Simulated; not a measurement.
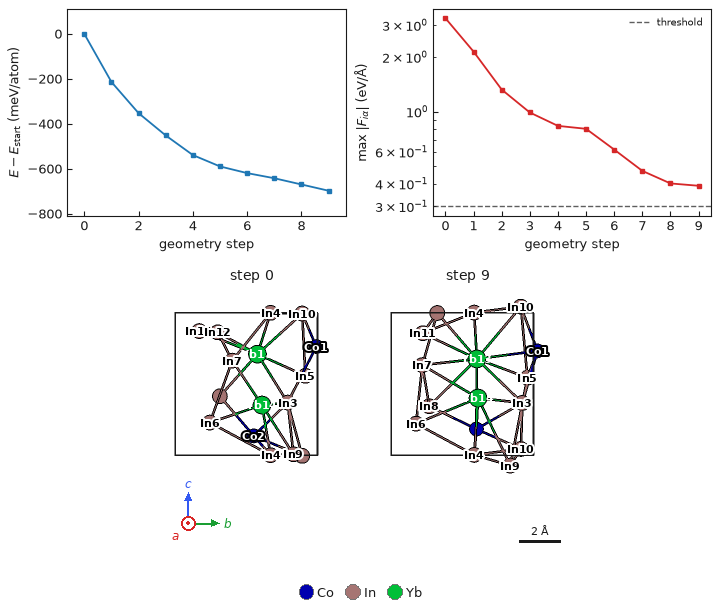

First and last geometry of a relaxation of an amorphous cell of composition YbIn5Co (coarse preliminary run), with the history of the run. A ball-and-stick model of the cell of the calculation, seen along the a axis.

The calculation used DFT PBEsol, scalar-relativistic, plane waves, PAW. (plane-wave cutoff 420 eV; k-point mesh 1 × 1 × 1; occupations gaussian; smearing width 0.1 eV; no spin polarisation; atoms relaxed in a fixed cell; force threshold 0.3 eV/Å; at most 10 steps)

### Did the run converge, and what did it change?

The relaxation stopped without meeting its thresholds, so the last structure isn't shown to be converged. It used up its limit of 10 steps. The atom that moves furthest is In7 (1.41 Å roughly along [−1 −2 0]). Largest moves by element: In 1.41 Å, Yb 1.08 Å, Co 0.85 Å. The cell doesn't change. Some distances before and after: In7–Yb13 3.065 → 5.137 Å, In3–In8 4.123 → 2.852 Å, In8–In12 4.173 → 2.975 Å, In3–In6 4.371 → 3.191 Å. New bonds form, among them: Co1–In7 (3.50 → 2.60 Å), Co1–Yb13 (3.74 → 3.06 Å), In3–In8 (4.12 → 2.85 Å), In4–In11 (3.72 → 2.79 Å). Bonds break, among them: In7–Yb13 (3.06 → 5.14 Å). Among the angles between lasting bonds that change: In7–In12–In11 151.9° → 96.6°, Co1–In12–Yb13 130.8° → 82.9°, In7–In11–Yb13 59.8° → 105.2°. The energy falls by 698 meV per atom in 9 geometry steps. The largest force component goes from 3.3 to 0.39 eV/Å. The run took 14 s on 8 threads of Arm Neoverse V1, with other jobs on the host, peak memory 0.55 GiB.

```csv
step,"E − E(0), meV/atom","largest force component, eV/Å"
0,0.00,3.2775
1,-213.85,2.1450
2,-352.59,1.3239
3,-451.72,0.9892
4,-538.97,0.8345
5,-589.57,0.8040
6,-619.26,0.6175
7,-642.06,0.4712
8,-669.78,0.4017
9,-697.63,0.3899
```

Limits of the set-up: the k-point mesh is coarse for a cell with partly filled bands; the periodic images lie only 7.0 Å apart, so the values are limited by the cell's size; an element that often carries a moment was run without spin polarisation; 4f states are treated without a Hubbard U.
